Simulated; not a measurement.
CH10Si2: several calculations on one system

Part 1: Relaxation

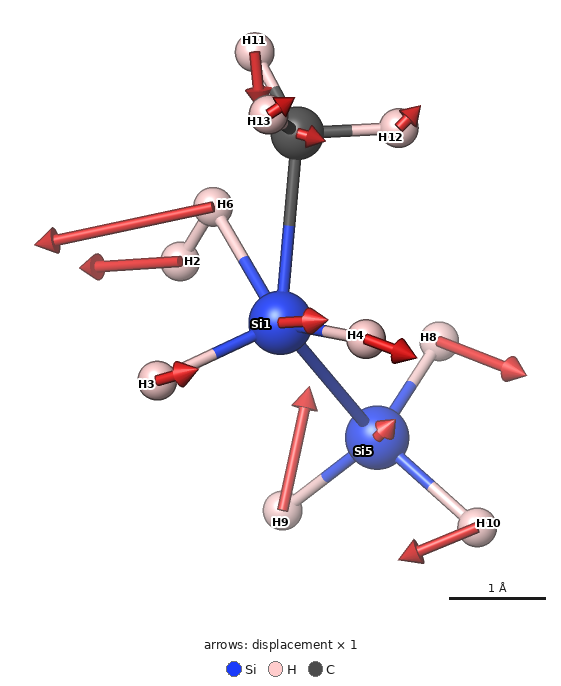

This is a relaxation of CH₁₀Si₂ (started from a transition state, displaced along its imaginary mode). The starting structure is drawn; red arrows show the displacements, at their true length. The two geometries are superimposed by the best rigid fit.

Style: ball-and-stick. Shown from a free direction.

Method: RKS PBE0-D4/def2-TZVP.

Input
```yaml
crystal:
  periodic: [false, false, false]
  atoms:
    - {symbol: Si, position_ang: [-0.748291, 0.157308, 0.209204]}
    - {symbol: H, position_ang: [-0.077269, -1.542386, -0.297857]}
    - {symbol: H, position_ang: [-1.978783, -0.612511, 0.583764]}
    - {symbol: H, position_ang: [-1.192898, 1.564338, 0.282937]}
    - {symbol: Si, position_ang: [1.020062, -0.061634, 1.795597]}
    - {symbol: H, position_ang: [-0.092745, -1.026815, -0.887485]}
    - {symbol: C, position_ang: [-0.349136, 0.356791, -1.735516]}
    - {symbol: H, position_ang: [2.303109, -0.064114, 1.026424]}
    - {symbol: H, position_ang: [0.948717, -1.335764, 2.568523]}
    - {symbol: H, position_ang: [1.057013, 1.072453, 2.753089]}
    - {symbol: H, position_ang: [0.037731, -0.361213, -2.517839]}
    - {symbol: H, position_ang: [0.373664, 1.141569, -1.650645]}
    - {symbol: H, position_ang: [-1.301275, 0.711979, -2.130096]}
basis:
  gaussian: {orbitals: def2-TZVP}
hamiltonian: {xc: pbe0, dispersion: d4}
relax: {f_tol: 0.005, max_steps: 200}
```

Run as
```bash
dft run in.yaml --threads 4 --pin off --events-out ev --progress --plain --max-ram 9574MiB
```

**Which element moves most?**

Hydrogen: up to 2.02 Å, against 0.62 Å for silicon.

**Describe the change and its energy.**

The largest move after the best rigid fit is that of H6, 2.02 Å. By element the largest moves are H 2.02 Å, Si 0.62 Å, C 0.32 Å. Near-neighbour distances that change, for instance: H6–C7 1.643 → 3.734 Å, Si1–H6 1.742 → 3.768 Å, Si1–H2 1.896 → 3.688 Å, Si1–C7 1.995 → 1.876 Å. Bonds break, among them: Si1–H6 (1.74 → 3.77 Å). Bond angles that change, for instance: Si1–C7–H11 132.8° → 110.8°, H4–Si1–C7 90.8° → 110.1°, Si1–C7–H12 97.5° → 110.7°. Among other motions, groups turn about Si1–Si5 by about 45°. Over 51 accepted moves (62 points after the start) the energy falls by 203.3 kJ/mol. The largest force component goes from 1.6 to 0.00025 eV/Å. The line search rejected the trial steps at points 11, 22, 28, 30, 31, 36, 37, 43 and more of the run, counted from 0. The forces were under the threshold at step 27 (counted from 0), but the run went on from there.

Part 2: Relaxation

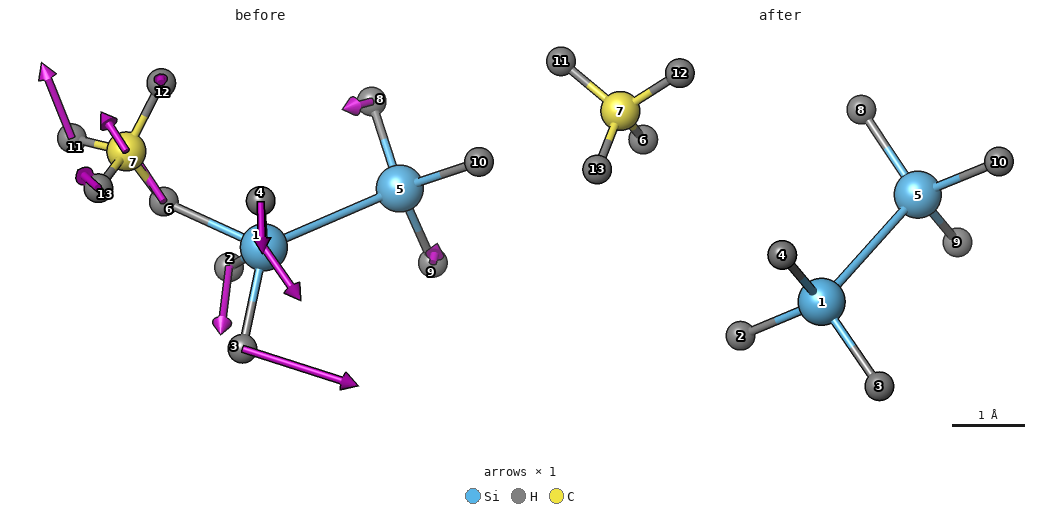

The structure of CH$_{10}$Si$_{2}$ (started from a transition state, displaced along its imaginary mode) before (left) and after (right) a relaxation, at one scale. The purple arrows give the displacements, at their true length.

Style: ball-and-stick. Shown at a tilt.

Theory: RKS PBE0-D4/def2-TZVP.

Input file:
```yaml
crystal:
  periodic: [false, false, false]
  atoms:
    - {symbol: Si, position_ang: [-0.722108, -0.086969, 0.394162]}
    - {symbol: H, position_ang: [-0.187865, -1.521693, -0.019533]}
    - {symbol: H, position_ang: [-2.068303, -0.675498, 0.615701]}
    - {symbol: H, position_ang: [-1.117545, 1.433695, 0.181130]}
    - {symbol: Si, position_ang: [1.043542, -0.067990, 1.852636]}
    - {symbol: H, position_ang: [-0.255767, -0.518260, -1.160972]}
    - {symbol: C, position_ang: [-0.258789, 0.281890, -1.870704]}
    - {symbol: H, position_ang: [2.284753, -0.053076, 1.036351]}
    - {symbol: H, position_ang: [0.978299, -1.339700, 2.609684]}
    - {symbol: H, position_ang: [1.089021, 1.094345, 2.794020]}
    - {symbol: H, position_ang: [0.087550, -0.333305, -2.673148]}
    - {symbol: H, position_ang: [0.419870, 1.150630, -1.732725]}
    - {symbol: H, position_ang: [-1.292757, 0.635932, -2.026501]}
basis:
  gaussian: {orbitals: def2-TZVP}
hamiltonian: {xc: pbe0, dispersion: d4}
relax: {f_tol: 0.005, max_steps: 200}
```

Command:
```bash
dft run in.yaml --threads 4 --pin off --events-out ev --progress --plain --max-ram 9574MiB
```

Question: Summarise the run.

Answer: The largest move after the best rigid fit is that of H3, 1.74 Å. By element the largest moves are H 1.74 Å, Si 0.95 Å, C 0.75 Å. Among the contacts that change: Si1–H6 1.680 → 3.727 Å, Si1–C7 2.341 → 3.923 Å, Si1–H2 1.586 → 1.487 Å, Si1–Si5 2.290 → 2.339 Å. Bonds break, among them: Si1–H6 (1.68 → 3.73 Å). Bond angles that change, for instance: H2–Si1–H4 156.4° → 108.8°, H2–Si1–Si5 85.1° → 110.5°, H2–Si1–H3 89.2° → 108.6°. Over 45 accepted moves (51 points after the start) the energy falls by 64.1 kcal/mol. Largest force component: 2.4 eV/Å at the start, 0.00027 eV/Å at the end. The line search rejected the trial steps at points 31, 34, 36, 38, 40, 49 of the run, counted from 0. The forces were under the threshold at step 24 (counted from 0), but the run went on from there. The run took 100 s on 4 threads of Arm Neoverse V1 (shared host).

Part 3: Reaction

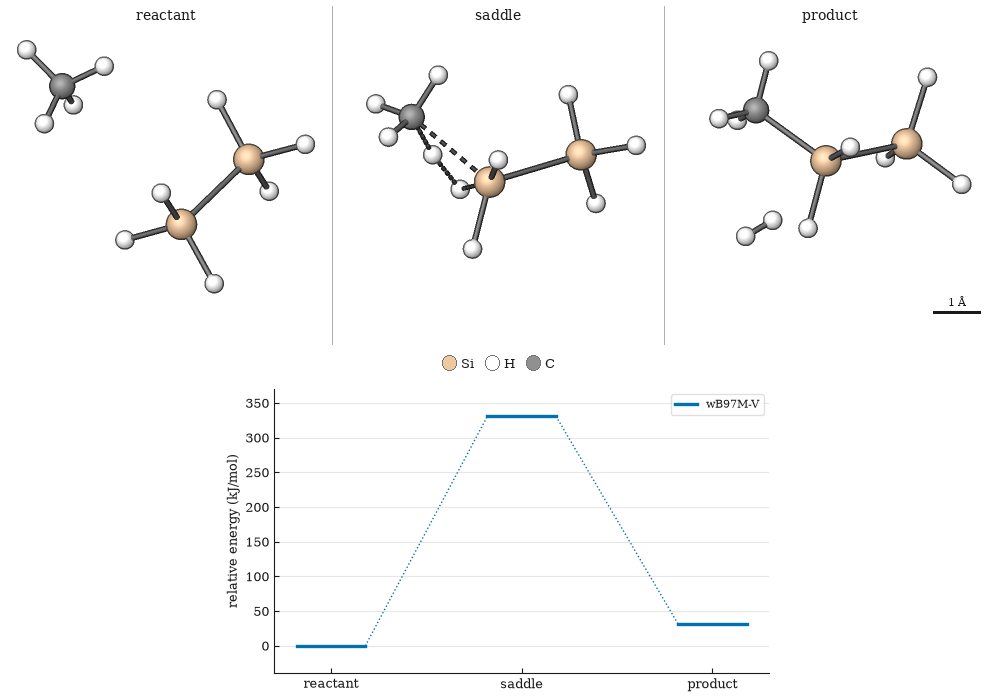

A reaction step of CH$_{10}$Si$_{2}$, with its energy diagram. The picture is a ball-and-stick view, seen at a tilt. Dashed sticks mark bonds that form or break.

Stationary points at PBE0-D4/def2-TZVP, single-point energies with wB97M-V (def2-TZVPP where no basis is named). The energies are electronic, without zero-point or thermal terms, and both ends are the minima reached downhill from the saddle, with any fragments still in contact.

> What happens, and what does it cost?

Counted by bonded pieces, the reactant holds CH₄ + Si₂H₆ and the product holds CH₈Si₂ + H₂. From the reactant over the saddle to the product, bonds form: C–Si (3.92 → 2.17 → 1.88 Å), H–H (3.15 → 1.15 → 0.75 Å). Bonds break: H–Si (1.49 → 1.74 → 3.69 Å), C–H (1.09 → 1.35 → 3.73 Å). The saddle has one imaginary mode, 1567i cm⁻¹. With wB97M-V the barrier is 330.9 kJ/mol from the reactant and 299.4 kJ/mol from the product, and the product lies 31.5 kJ/mol above the reactant.

Limits of the set-up: the start holds two separate molecules, 3.0 Å apart at their closest, whose relative position is a soft coordinate.
